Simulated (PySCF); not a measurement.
# C5H6F2N2O: runs on many settings, part 2 of 2

PySCF 2.14.0. Atoms count from 0. Earlier steps stand in the parts before.

### Step 4. Nuclear shieldings: PBE0/3-21G

Job settings and geometry (Å):

```
{"job": {"kind": "nmr", "xc": "PBE0", "basis": "3-21G", "pop": true, "grid": 4}, "charge": 0, "multiplicity": 1}
C     -1.433947    -1.477524    -1.025831
N     -1.095900    -0.486292    -0.044809
N     -1.959368    -0.105200     0.894141
C     -1.342479     0.799481     1.623781
C     -0.037574     1.027960     1.158986
C      0.072893     0.174272     0.084046
O      1.086333    -0.097577    -0.808349
C      2.290772     0.439280    -0.511772
F      3.209813    -0.173324    -1.266641
F      2.347398     1.753570    -0.836817
H     -0.807375    -1.336093    -1.903793
H     -1.276931    -2.481603    -0.626263
H     -2.484142    -1.361852    -1.286989
H     -1.841181     1.262407     2.450606
H      0.683743     1.722175     1.536083
H      2.580345     0.349267     0.552212
```

Level: GIAO PBE0/3-21G NMR shielding, non-relativistic, gas phase.

Output:

```text
coarse grid: 14536 points
cycle   1  E = -574.4976934318  dE =  1.972e+00  |g| = 8.751e-01  |ddm| = 4.326e+00
cycle   2  E = -574.3612609893  dE =  1.364e-01  |g| = 1.266e+00  |ddm| = 1.788e+00
cycle   3  E = -574.6536716425  dE = -2.924e-01  |g| = 1.118e-01  |ddm| = 1.059e+00
cycle   4  E = -574.6557062105  dE = -2.035e-03  |g| = 5.867e-02  |ddm| = 1.702e-01
cycle   5  E = -574.6564597785  dE = -7.536e-04  |g| = 7.027e-03  |ddm| = 6.739e-02
cycle   6  E = -574.6564707409  dE = -1.096e-05  |g| = 1.983e-03  |ddm| = 9.587e-03
cycle   7  E = -574.6564713118  dE = -5.709e-07  |g| = 1.180e-03  |ddm| = 2.815e-03
final grid: 378976 points
cycle   8  E = -574.7244640518  dE = -4.326e-05  |g| = 8.633e-03  |ddm| = 2.183e-02
cycle   9  E = -574.7244520513  dE =  1.200e-05  |g| = 1.173e-02  |ddm| = 1.875e-02
cycle  10  E = -574.7244790923  dE = -2.704e-05  |g| = 1.852e-03  |ddm| = 1.182e-02
cycle  11  E = -574.7244798756  dE = -7.833e-07  |g| = 3.726e-04  |ddm| = 2.092e-03
cycle  12  E = -574.7244799014  dE = -2.582e-08  |g| = 9.985e-05  |ddm| = 4.436e-04
cycle  13  E = -574.7244799032  dE = -1.745e-09  |g| = 4.046e-05  |ddm| = 1.204e-04
cycle  14  E = -574.7244799034  dE = -2.881e-10  |g| = 7.177e-06  |ddm| = 3.819e-05
converged SCF energy = -574.7244799034

GIAO shielding tensors (ppm)
atom      isotropic    diamagn.    paramagn.     s11        s22        s33       span
  0 C      175.949     244.540     -68.591    156.312    163.619    207.917     51.606
  1 N      112.751     328.516    -215.765     32.960    136.306    168.987    136.027
  2 N      -10.378     326.957    -337.335   -219.152      2.187    185.830    404.982
  3 C       88.758     254.904    -166.146     15.406     88.725    162.143    146.736
  4 C      127.021     255.362    -128.341     82.562    113.402    185.099    102.537
  5 C       75.349     243.432    -168.083     31.371     78.011    116.666     85.296
  6 O      225.698     401.306    -175.609    197.027    203.876    276.190     79.163
  7 C       96.040     239.986    -143.946     76.177    102.520    109.424     33.248
  8 F      316.548     465.307    -148.759    256.530    339.098    354.016     97.486
  9 F      303.473     468.082    -164.609    241.890    311.775    356.755    114.864
 10 H       28.997      29.210      -0.213     22.931     29.870     34.191     11.260
 11 H       29.381      29.212       0.169     25.065     26.526     36.551     11.486
 12 H       29.001      29.828      -0.827     23.707     27.584     35.711     12.003
 13 H       25.937      29.855      -3.918     23.534     25.636     28.640      5.105
 14 H       27.606      30.665      -3.059     23.935     28.237     30.644      6.709
 15 H       26.034      26.735      -0.701     22.120     25.152     30.831      8.711
```

It took 22 s on 1 thread of Arm Neoverse V1, shared host; peak memory 0.77 GiB.

Shifts follow as δ = σ(reference) − σ, with reference shieldings (ppm) from runs at the same level and on the same kind of geometry: 1H TMS 33.27, 13C TMS 209.5, 19F CFCl3 195.1, 15N NH3 269.1, 17O H2O 332.1. The references are single molecules in the gas phase, so shifts against H2O, NH3, PH3, H3PO4 or CFCl3 are not on the usual liquid scales and can be off by tens of ppm. Atoms listed in one row are averaged.

| atoms | environment | σ (ppm) | δ (ppm) |
| --- | --- | --- | --- |
| C5 | aromatic carbon bearing oxygen | 75.3 | 134.2 |
| C3 | aromatic CH next to a ring nitrogen | 88.8 | 120.8 |
| C7 | sp3 CH bonded to 2 F and O | 96.0 | 113.5 |
| C4 | aromatic CH | 127.0 | 82.5 |
| C0 | methyl carbon bonded to N | 175.9 | 33.6 |
| H13 | hydrogen on an aromatic CH next to a ring nitrogen | 25.94 | 7.33 |
| H15 | hydrogen on an sp3 CH bonded to 2 F and O | 26.03 | 7.24 |
| H14 | hydrogen on an aromatic CH | 27.61 | 5.66 |
| H10, H11, H12 | hydrogen on a methyl carbon bonded to N | 29.13 | 4.14 |
| N2 | pyridine-type nitrogen of an azole | -10.4 | 279.5 |
| N1 | pyrrole-type ring nitrogen | 112.8 | 156.4 |
| O6 | ether oxygen | 225.7 | 106.4 |
| F8, F9 | fluorine of a CF2 group | 310.0 | -115.0 |

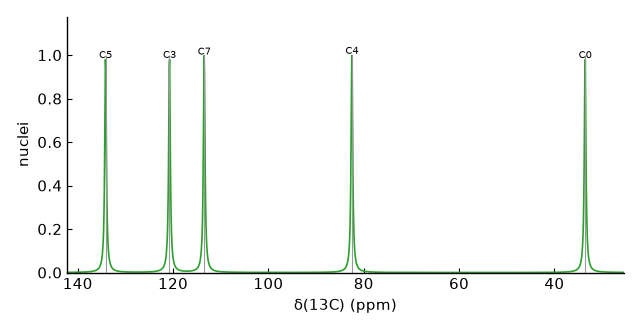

13C lines at the computed shifts, without couplings. Lines are broadened to a width of 0.40 ppm (Lorentzian).

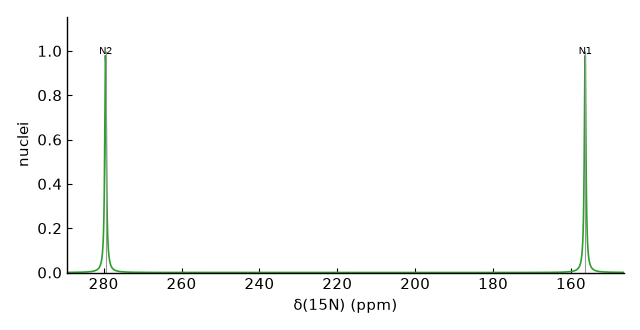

15N lines at the computed shifts, without couplings. Lines are broadened to a width of 0.49 ppm (Lorentzian).

Charges from the same density, by scheme (e):

| atoms | Mulliken | IAO | Hirshfeld | ESP fit |
| --- | --- | --- | --- | --- |
| C0 | -0.42 | -0.33 | -0.02 | -0.57 |
| N1 | -0.59 | 0.01 | 0.06 | 0.45 |
| N2 | -0.30 | -0.22 | -0.15 | -0.55 |
| C3 | 0.07 | -0.09 | -0.04 | 0.17 |
| C4 | -0.40 | -0.31 | -0.14 | -0.61 |
| C5 | 0.71 | 0.20 | 0.07 | 0.24 |
| O6 | -0.60 | -0.30 | -0.10 | -0.36 |
| C7 | 0.66 | 0.54 | 0.21 | 0.66 |
| F8, F9 | -0.30 | -0.25 | -0.09 | -0.23 |

ESP fit charges:

C0 -0.57; N1 0.45; N2 -0.55; C3 0.17; C4 -0.61; C5 0.24; O6 -0.36; C7 0.66; F8 -0.24; F9 -0.23; H10 0.20; H11 0.19; H12 0.21; H13 0.14; H14 0.26; H15 0.03

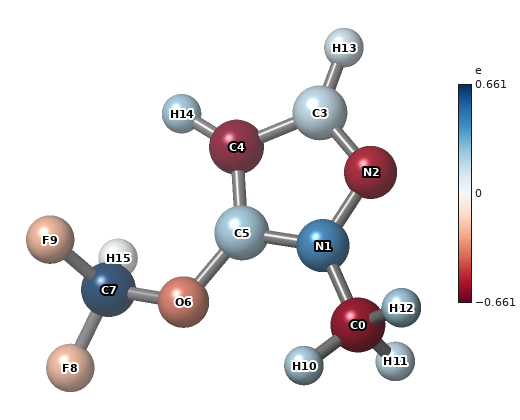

ESP fit charges, as colours on the atoms.

Mayer bond orders: C0–N1 0.84, N1–N2 1.11, N2–C3 1.38, C3–C4 1.27, C4–C5 1.41, C5–O6 0.85, O6–C7 0.89, C7–F8 0.96, C7–F9 0.96, C5–N1 0.95.

Ring of atoms N1, N2, C3, C4, C5: NICS(0) -13.8, NICS(1) -12.0, NICS(1)zz -25.9 ppm (means of both faces).

### Step 5. TDDFT and polarisability: LDA/pcX-1

Settings changed since step 4:

```diff
@@ -1,2 +1,2 @@
-{"job": {"kind": "nmr", "xc": "PBE0", "basis": "3-21G", "pop": true, "grid": 4}, "charge": 0, "multiplicity": 1}
+{"job": {"kind": "uv", "xc": "LDA", "basis": "pcX-1", "nstates": 1, "ntriplets": 2, "tda": true, "grid": 0, "scf": {"max_cycle": 54}}, "charge": 0, "multiplicity": 1}
 C     -1.433947    -1.477524    -1.025831
```

Method: LDA/pcX-1.

Output:

```text
KeyError: 'Element h (Z=1) not found in basis pcX-1 version 1'
```

Run time: 0.03 s. Hardware: 1 thread of Arm Neoverse V1, shared host.

**What went wrong.** The basis pcX-1 has no functions for an element of the molecule, so the input was refused before any integral. The remedy is to choose a basis that covers all elements.

### Step 6. Comparing the runs: spin-spin couplings

Couplings (Hz), each a mean over the pairs like the one named, with basis size and wall time:

| run | C7–F8 | C7–H15 | C3–H13 | C4–H14 | C0–H10 | F8–F9 | F8–H15 | functions | time |
| --- | --- | --- | --- | --- | --- | --- | --- | --- | --- |
| LDA/pcseg-1 in tetrahydrofuran | -280.9 | 198.3 | 162.4 | 150.8 | 125.7 | 157.3 | 68.3 | 170 | 10 s |
| KT2/6-311G** | -353.8 | 204.1 | 181.7 | 164.9 | 125.7 | -13.1 | 70.4 | 216 | 55 s |

### Step 7. Summary of results

What follows sums up all 2 parts.

| quantity | value |
| --- | --- |
| largest coupling of the table (LDA/pcseg-1) | 1J(C,F) C7–F8, -280.9 Hz (mean over like pairs) |
| 13C shifts against TMS (PBE0/3-21G) | 134.2, 120.8, 113.5, 82.5, 33.6 ppm |
| 1H shifts against TMS (PBE0/3-21G, means over atoms taken as alike) | 7.33, 7.24, 5.66, 4.14 ppm |
| 15N shifts against NH3 (PBE0/3-21G) | 279.5, 156.4 ppm |
| 17O shifts against H2O (PBE0/3-21G) | 106.4 ppm |
| 19F shifts against CFCl3 (PBE0/3-21G, means over atoms taken as alike) | -115.0 ppm |
| range of J(C7,F8), mean over like pairs | -353.8 to -280.9 Hz |
| property runs in this session | 4, of which 1 failed and 0 gave unsound results |

What this shows: Single values in the summary come from the first sound run of each kind (LDA/pcseg-1; PBE0/3-21G), which need not be the best level. In the run at LDA/pcseg-1, the largest coupling of the table is C7–F8 (mean over like pairs), -280.9 Hz, of which the Fermi-contact term gives -266.2 Hz. Couplings across rotatable bonds belong to this one conformer; where others are populated, the observed values are averages. Density functionals describe couplings to fluorine poorly, F–F couplings above all, so those rows are rough. At PBE0/3-21G: Shielding is most anisotropic at N2 (span 405 ppm, paramagnetic term -337 ppm). NICS(1)zz of -26 ppm above the planar ring from N1 marks a diatropic (aromatic) ring current. The coupling C7–F8, as a mean over pairs of its kind, runs from -353.8 Hz (KT2/6-311G**) to -280.9 Hz (LDA/pcseg-1 in tetrahydrofuran). Couplings from bases without tight functions are rough.
